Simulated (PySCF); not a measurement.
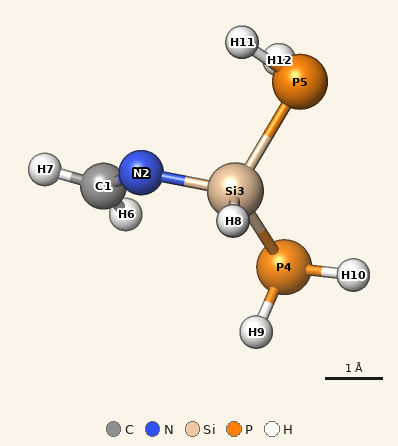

*The input geometry (ball-and-stick view, seen at a tilt; atoms are numbered from 1 in the order of the input).*

Bond lengths as drawn: C–H 1.09 to 1.10 Å, C–N 1.25 Å, H–P 1.38 Å, H–Si 1.47 Å, N–Si 1.73 Å and P–Si 2.26 Å.

# Spin–spin coupling calculation, with input and output: CH7NP2Si

- system: CH7NP2Si
- method: PBE0/pcSseg-1 indirect spin-spin coupling, non-relativistic, gas phase (PySCF 2.14.0)

The geometry comes from this level: GFN2-xTB. It belongs to a series of runs on one base structure; here: PBE0/pcSseg-1; grid level 4; level_shift 0.1. Figures and captions count atoms from 1; the log counts them from 0 in places.

### The input
```
{"job": {"kind": "j", "xc": "PBE0", "basis": "pcSseg-1", "scf": {"level_shift": 0.1}, "grid": 4}, "charge": 0, "multiplicity": 1}
C     -0.154027     2.093735    -0.286670
N      0.260175     1.261481     0.550963
Si     0.001040    -0.450812     0.604906
P     -1.602449    -1.073665    -0.866267
P      1.925053    -1.522079     0.116042
H     -0.799508     1.842955    -1.135609
H      0.128156     3.137362    -0.183641
H     -0.294309    -0.668040     2.024369
H     -2.641732    -0.725882    -0.022283
H     -1.628672    -2.394563    -0.463954
H      2.713547    -0.585665     0.753515
H      2.093926    -0.915513    -1.117398
```

The first line tells a small driver script what to run in PySCF; the rest is the geometry in Å.

Run on 1 CPU thread, shared host.

Run as:
```bash
OMP_NUM_THREADS=1 python <driver script> task.json out
```

### What the program printed
```
final grid: 253512 points
cycle   1  E = -1068.6646510932  dE =  3.432e-01  |g| = 4.153e-01  |ddm| = 3.088e+00
cycle   2  E = -1068.6457321535  dE =  1.892e-02  |g| = 5.549e-01  |ddm| = 8.153e-01
cycle   3  E = -1068.7087281457  dE = -6.300e-02  |g| = 7.194e-02  |ddm| = 3.336e-01
cycle   4  E = -1068.7102048115  dE = -1.477e-03  |g| = 2.111e-02  |ddm| = 1.104e-01
cycle   5  E = -1068.7103163154  dE = -1.115e-04  |g| = 3.917e-03  |ddm| = 2.654e-02
cycle   6  E = -1068.7103204174  dE = -4.102e-06  |g| = 1.891e-03  |ddm| = 6.756e-03
cycle   7  E = -1068.7103211898  dE = -7.724e-07  |g| = 6.516e-04  |ddm| = 2.015e-03
cycle   8  E = -1068.7103212906  dE = -1.008e-07  |g| = 1.083e-04  |ddm| = 7.460e-04
cycle   9  E = -1068.7103212949  dE = -4.306e-09  |g| = 2.426e-05  |ddm| = 2.420e-04
cycle  10  E = -1068.7103212953  dE = -3.504e-10  |g| = 7.220e-06  |ddm| = 8.154e-05
level shift removed, Fock matrix diagonalised once more
converged SCF energy = -1068.7103212953

Indirect spin-spin couplings (Hz)
  i      j    bonds     total        FC       PSO       DSO        SD
  0 C    1 N    1    -21.531   -28.250     8.534    -0.063    -1.753
  0 C    2 Si   2      6.273     6.275    -0.075     0.047     0.026
  0 C    3 P    3     11.575    11.783    -0.225     0.007     0.009
  0 C    4 P    3     -0.961    -1.335     0.172    -0.081     0.283
  0 C    5 H    1    157.267   156.786    -0.299     0.780         -
  0 C    6 H    1    172.076   171.650    -0.269     0.695         -
  0 C    7 H    3      5.632     5.794     0.268    -0.430         -
  0 C    8 H    4     -0.362    -0.318    -0.036    -0.007         -
  0 C    9 H    4      1.392     1.628     0.127    -0.364         -
  0 C   11 H    4     -0.237    -0.292     0.002     0.052         -
  1 N    2 Si   1     -0.295     1.889    -2.635     0.051     0.400
  1 N    3 P    2     -0.613    -0.180     0.148     0.015    -0.596
  1 N    4 P    2      1.667     0.600     0.618     0.005     0.444
  1 N    5 H    2      4.217     2.934     1.312     0.221    -0.251
  1 N    6 H    2     -6.547    -7.934     1.438     0.203    -0.254
  1 N    7 H    2     -5.324    -5.594     0.267     0.003     0.000
  1 N    8 H    3      0.022     0.024    -0.022     0.021    -0.001
  1 N    9 H    3     -0.658    -0.814    -0.002     0.163    -0.005
  1 N   10 H    3     -1.272    -1.244     0.060    -0.116     0.027
  1 N   11 H    3     -0.509    -0.470    -0.025    -0.055     0.040
  2 Si   3 P    1     34.410    34.673     8.581    -0.095    -8.748
  2 Si   4 P    1     28.620    27.515    10.092    -0.093    -8.894
  2 Si   5 H    3    -15.339   -15.306    -0.006    -0.001    -0.027
  2 Si   6 H    3    -22.972   -22.922    -0.339     0.337    -0.048
  2 Si   7 H    1   -235.005  -235.173     0.975    -0.402    -0.404
  2 Si   8 H    2      6.560     6.414     0.275    -0.049    -0.080
  2 Si   9 H    2      4.420     4.364     0.208    -0.041    -0.111
  2 Si  10 H    2      6.721     6.639     0.219    -0.042    -0.096
  2 Si  11 H    2      7.755     7.614     0.267    -0.037    -0.089
  3 P    4 P    2     10.415    13.289    -2.289    -0.037    -0.548
  3 P    5 H    4     -0.487    -0.703    -0.028     0.435    -0.192
  3 P    6 H    4     -0.859    -0.678     0.303    -0.388    -0.096
  3 P    7 H    2     -4.395    -3.521    -0.300    -0.387    -0.186
  3 P    8 H    1    172.254   164.139     7.466     0.434     0.215
  3 P    9 H    1    184.866   176.916     7.287     0.428     0.235
  3 P   10 H    3      5.974     6.405     0.075    -0.514     0.008
  3 P   11 H    3      2.468     2.551    -0.052     0.079    -0.110
  4 P    6 H    4      0.395     0.546     0.267    -0.347    -0.071
  4 P    7 H    2     28.611    29.006    -0.171    -0.239     0.016
  4 P    8 H    3      8.984     9.376     0.097    -0.505     0.016
  4 P    9 H    3      2.640     2.696    -0.034     0.073    -0.095
  4 P   10 H    1    178.048   170.891     6.577     0.427     0.153
  4 P   11 H    1    174.026   166.368     7.033     0.446     0.179
  5 H    6 H    2     17.073    17.114     3.129    -3.170         -
  5 H    7 H    4     -2.172    -1.550     0.839    -1.461         -
  5 H    9 H    5     -1.290    -0.427     0.532    -1.396         -
  5 H   10 H    5     -0.254    -0.056     0.507    -0.704         -
  5 H   11 H    5      0.341     0.125    -0.177     0.392         -
  6 H    7 H    4     -1.661    -1.303     0.984    -1.343         -
  6 H    8 H    5     -0.159    -0.017     0.645    -0.787         -
  6 H    9 H    5     -1.146    -0.576     0.867    -1.437         -
  6 H   11 H    5      0.329     0.292     0.366    -0.329         -
  7 H    8 H    3      4.381     4.160    -0.214     0.435         -
  7 H    9 H    3      0.178     0.226     0.015    -0.063         -
  7 H   10 H    3     -0.570    -0.469     0.083    -0.184         -
  7 H   11 H    3      7.587     8.804     0.923    -2.140         -
  8 H    9 H    2    -13.203   -13.163     0.811    -0.850         -
  8 H   10 H    4      0.879     1.587     0.618    -1.326         -
  8 H   11 H    4     -0.726    -0.025     0.583    -1.283         -
  9 H   10 H    4     -0.250     0.453     0.569    -1.272         -
  9 H   11 H    4     -0.297    -0.107     0.157    -0.347         -
 10 H   11 H    2    -13.320   -13.284     0.716    -0.751         -
```

### Key numbers

- outcome: converged
- total energy: −1068.710321 hartree
- HOMO: −6.99 eV
- LUMO: −1.08 eV
- dipole moment: 1.40 D
- wall time: 36 s
- peak memory: 0.74 GiB

### Remarks

Settings chosen away from the usual ones: PBE0/pcSseg-1; grid level 4; level_shift 0.1.

Hardware: one thread of Arm Neoverse V2. The machine was shared with other jobs.
